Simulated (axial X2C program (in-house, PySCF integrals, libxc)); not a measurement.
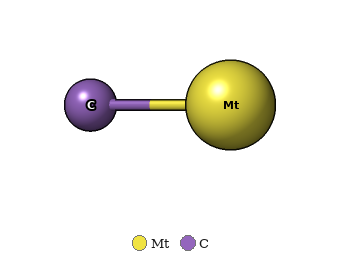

Figure 1. The molecule at the reference distance of 1.745 Å.

**MtC⁻: relativistic diatomic calculation**

- system: MtC⁻, single determinant with Ω = 2.
- method: PBE0, two-component X2C with atomic mean-field Coulomb and Gaunt terms, Mt dyall-acv3z, C dyall-av3z (cores contracted) (axial X2C program (in-house, PySCF integrals, libxc))

## Input file
```
{"zs": [109, 6], "q": -1, "bas": ["dyall-acv3z", "dyall-av3z"], "levels": ["PBE0", "HF", "M06"], "cc": true, "r0": 1.92, "thr": -2.0, "nmax": 90, "npts": 10, "nst": 2, "ntry": 6}
```

The line is the task of a batch: nuclear charges, charge, bases, the levels to run, a first guess of the distance and further settings. This report covers PBE0 with spin-orbit coupling. The log is that of the reference distance 1.745 Å, started from orbitals converged before.

Hardware: 1 thread of Arm Neoverse V2, 24 GiB of memory available, shared host.

Launched within a batch (the task file carries these settings):
```bash
python <driver script> task.json out
```

## The program's output
```
two-component X2C + atomic mean field  PBE0
basis functions 288  fitting functions 1289  grid points 5075
iter        total energy     max residual
   1     -43901.525806824     1.98e-05
   2     -43901.525806840     3.41e-05
   3     -43901.525806864     1.63e-05
   4     -43901.525806867     1.65e-05
   5     -43901.525806874     4.29e-06
   6     -43901.525806876     1.28e-06
   7     -43901.525806876     9.09e-07
converged
one-electron -59453.12565016  Coulomb 16096.62281103  exact exchange -168.12328102  xc functional -518.77160989  nuclear repulsion 198.32773406  atomic mean-field constant -56.45581089
```

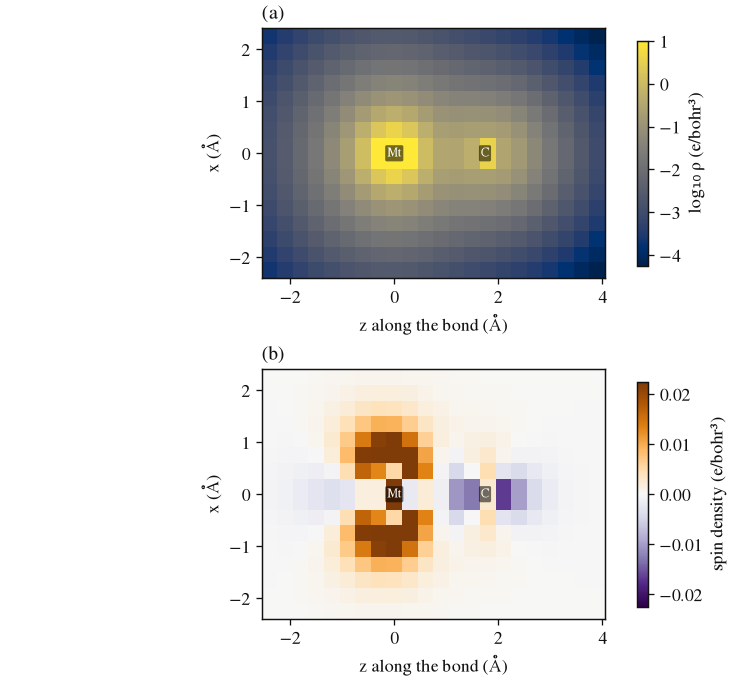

Figure 2. (a) electron density on a logarithmic scale; (b) spin density, in a plane that holds the axis, at 1.75 Å, on points 0.3 Å apart (one half computed, the other mirrored); the structure near the nuclei is finer than these points.

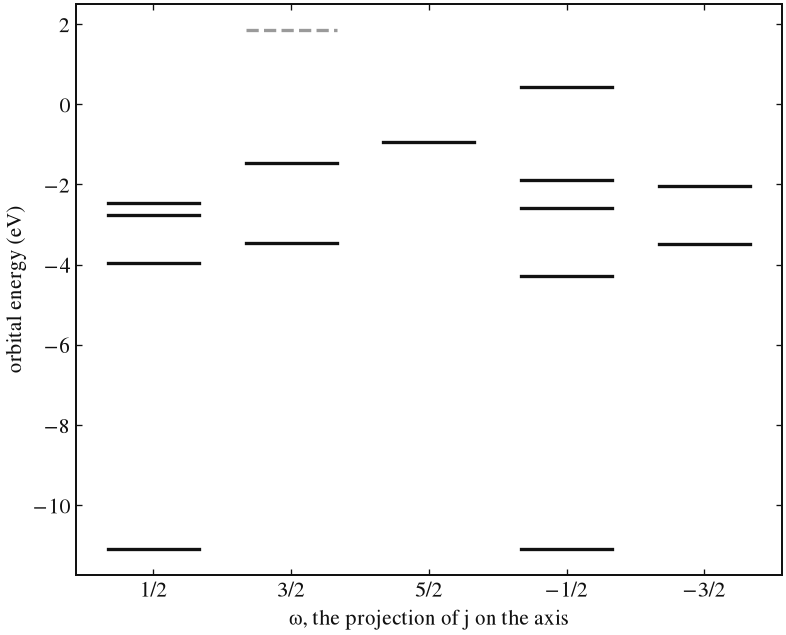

Figure 3. Orbital energies near the frontier at 1.75 Å, filled (solid) and empty (dashed). The highest filled spinor (−1/2; 47 % Mt p, 31 % C p) lies at 0.44 eV, the lowest empty one (3/2; 100 % Mt p) at 1.84 eV. A filled level above zero is held only by the finite basis .

## What the run reported

| quantity | value |
| --- | --- |
| outcome | not converged in a step after the SCF shown |
| wall time | 8.3 s |

## Diagnosis

The SCF whose log is shown converged, but a later step did not. The run therefore gave no full result.
